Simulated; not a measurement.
# Calculations on SnH4ClF

**1. Relaxation**

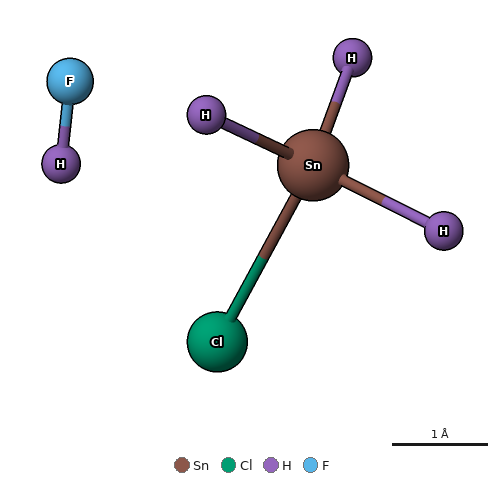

This is the input geometry for a relaxation of SnH$_{4}$ClF. The picture is a ball-and-stick view, seen at a tilt.

The run was meant to prepare an end point of a later path (reaction) calculation, from a guessed geometry; whether the relaxed structure still is that end point isn't judged here.

Level of theory: RKS BHLYP/def2-SVP.

Input file:
```yaml
crystal:
  periodic: [false, false, false]
  atoms:
    - { symbol: Sn, position_ang: [0.220673, 0.0, -0.093698] }
    - { symbol: Cl, position_ang: [0.303262, 0.0, 2.307757] }
    - { symbol: H, position_ang: [1.864119, 0.0, -0.536726] }
    - { symbol: H, position_ang: [-0.557328, 1.431844, -0.552906] }
    - { symbol: H, position_ang: [-0.557328, -1.431844, -0.552906] }
    - { symbol: F, position_ang: [-2.615646, 0.0, 1.083873] }
    - { symbol: H, position_ang: [-2.230752, 0.0, 1.918205] }
basis:
  gaussian: { orbitals: def2-SVP }
hamiltonian:
  xc: { name: BHLYP }
relax:
  f_tol: 0.03
  max_steps: 50
```

Command:
```bash
dft run input.yaml --threads 1 --pin off --max-ram 2048MiB --backend cpu --events-out ev --progress --plain --runs-dir out
```

Question: What does the optimiser find from here?

Answer: The energy falls by 4.06 kJ/mol in 4 accepted moves (5 points after the start). Largest force component: 0.24 eV/Å at the start, 0.0043 eV/Å at the end. The line search rejected the trial step at point 3 of the run, counted from 0. The largest move after the best rigid fit is that of H7, 0.20 Å. Largest moves by element: H 0.20 Å, Cl 0.16 Å, F 0.12 Å, Sn 0.03 Å. Near-neighbour distances that change, for instance: Sn1–Cl2 2.403 → 2.395 Å, F6–H7 0.919 → 0.923 Å.

The structure at the end:

```xyz
7

Sn    0.2049    0.0000   -0.1173
Cl    0.1424    0.0000    2.2770
H     1.8716    0.0000   -0.4593
H    -0.5535    1.4319   -0.6066
H    -0.5535   -1.4319   -0.6066
F    -2.6476    0.0000    1.1967
H    -2.0375    0.0000    1.8897
```

After the run, drawn alike:

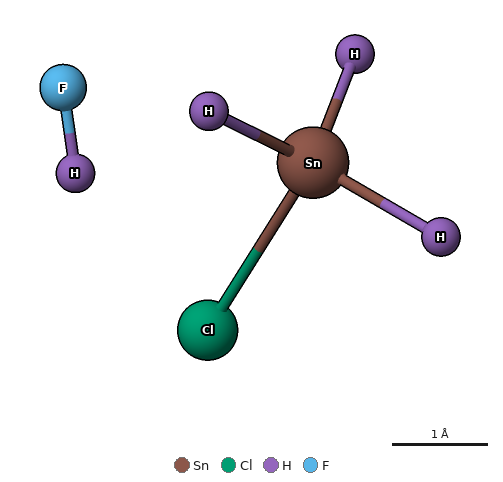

Limits of the set-up: the start holds two separate molecules, 2.6 Å apart at their closest, whose relative position is a soft coordinate and is computed without a dispersion correction.

**2. Relaxation**

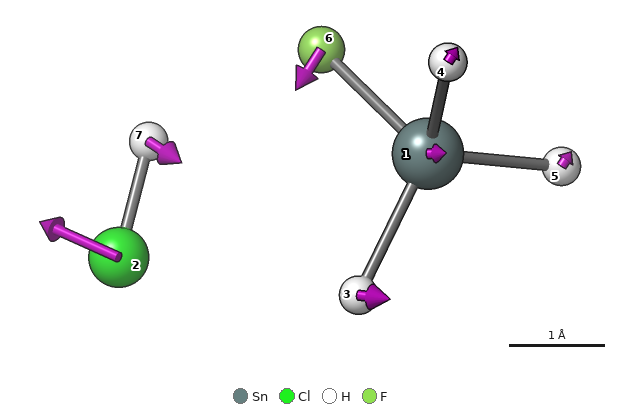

This is a relaxation of SnH₄ClF. The starting structure is drawn; purple arrows show the displacements, magnified 2 times. The two geometries are superimposed by the best rigid fit.

Style: ball-and-stick. Shown at a tilt.

The run was meant to prepare an end point of a later path (reaction) calculation, from a guessed geometry; whether the relaxed structure still is that end point isn't judged here.

Computed with RKS BHLYP/def2-SVP. Settings: no spin polarisation; force threshold 0.03 eV/Å; at most 50 steps.

Question: Describe the change and its energy.

Answer: Over 7 accepted moves (8 points after the start) the energy falls by 0.189 eV. The largest force component goes from 1.2 to 0.0055 eV/Å. The line search rejected the trial step at point 2 of the run, counted from 0. The forces were under the threshold at step 6 (counted from 0), but the run went on from there. The atom that moves furthest after the best rigid fit is Cl2 (0.55 Å). Largest moves by element: Cl 0.55 Å, F 0.26 Å, H 0.26 Å, Sn 0.11 Å. Some distances before and after: Sn1–F6 1.906 → 1.959 Å, Cl2–H7 1.326 → 1.294 Å, Sn1–H4 1.703 → 1.696 Å. Bond angles that change, for instance: H3–Sn1–F6 111.2° → 104.5°. Cost: 27 s on 1 thread of Arm Neoverse V2, with other jobs on the host, peak memory 0.16 GiB.

**3. Path**

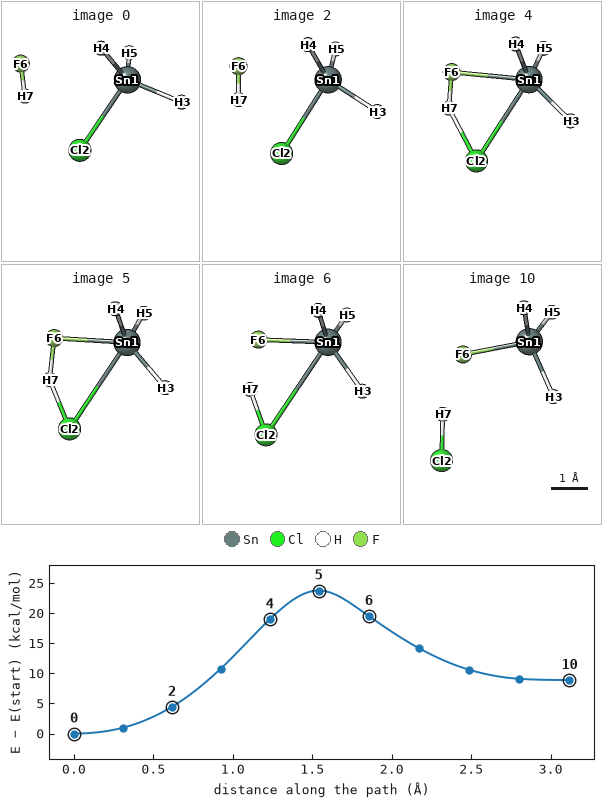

A search for the minimum-energy path of SnH4ClF, made up at the start of SnH3Cl and HF by the nudged elastic band. Images are numbered from 0 (start) to 10 (end). The picture is a ball-and-stick view, seen at a tilt.

These are results of RKS BHLYP/def2-SVP, not measurements. Settings: 9 movable images; climbing image; force threshold 0.03 eV/Å; iteration limit 49; starting path through a guess of the saddle point.

**Read off the barrier and say what moves.**

Forward barrier 23.8 kcal/mol, backward barrier 14.9 kcal/mol, with image 5 at the top; the reaction energy is +8.9 kcal/mol. Breaking: F6–H7 (0.92 → 1.17 at the top → 1.77 Å), Sn1–Cl2 (2.40 → 2.92 at the top → 4.17 Å). Forming: Cl2–H7 (2.21 → 1.50 at the top → 1.29 Å), Sn1–F6 (3.14 → 2.12 at the top → 1.96 Å). The band converged in 11 iterations. The largest component of the band force went from 4.9 to 0.0094 eV/Å. The climbing image converged on the top of the path. Its vibrational analysis gives 2 imaginary modes over 30i cm⁻¹, so it isn't confirmed as a transition state.

Limits of the set-up: the start holds two separate molecules, 2.2 Å apart at their closest, whose relative position is a soft coordinate and is computed without a dispersion correction.
